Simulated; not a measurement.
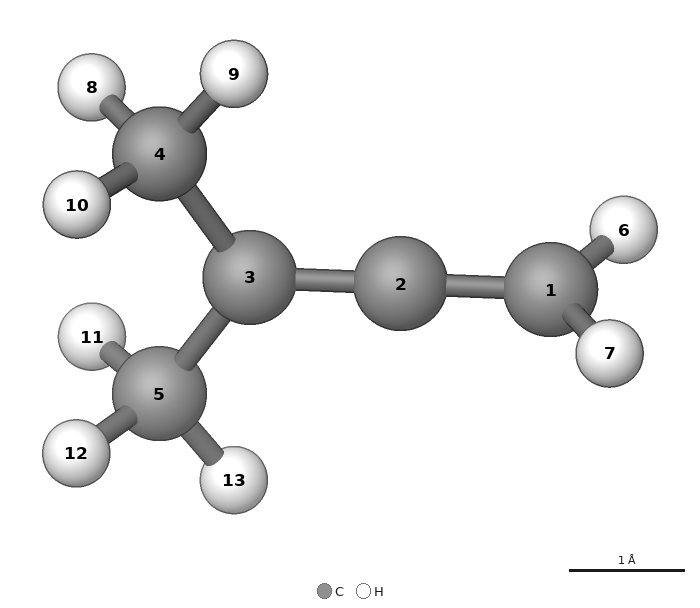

Orthographic view with a scale bar. The computed structure is the end point of a PBE-D4/def2-SVP optimisation. No frequency run is at hand to confirm it as a minimum.

Give an XYZ file in the frame of the picture: x to the right, y up, z towards the viewer, origin at the mean of the atomic positions.

```xyz
13
C5H8
C    2.43  -0.10   0.13
C    1.11  -0.05   0.06
C   -0.21   0.01  -0.01
C   -1.00   1.09   0.69
C   -1.00  -1.01  -0.80
H    3.07   0.43  -0.60
H    2.94  -0.66   0.93
H   -1.60   1.67  -0.05
H   -0.35   1.79   1.24
H   -1.73   0.65   1.41
H   -1.59  -0.51  -1.60
H   -1.73  -1.54  -0.14
H   -0.35  -1.77  -1.27
```

Time and hardware: a run of the calculation behind this (13 atoms in its input) took 9.5 s of wall time on 4 threads of Arm Neoverse V1. The host was shared, so the time is rough. The program was a development build.
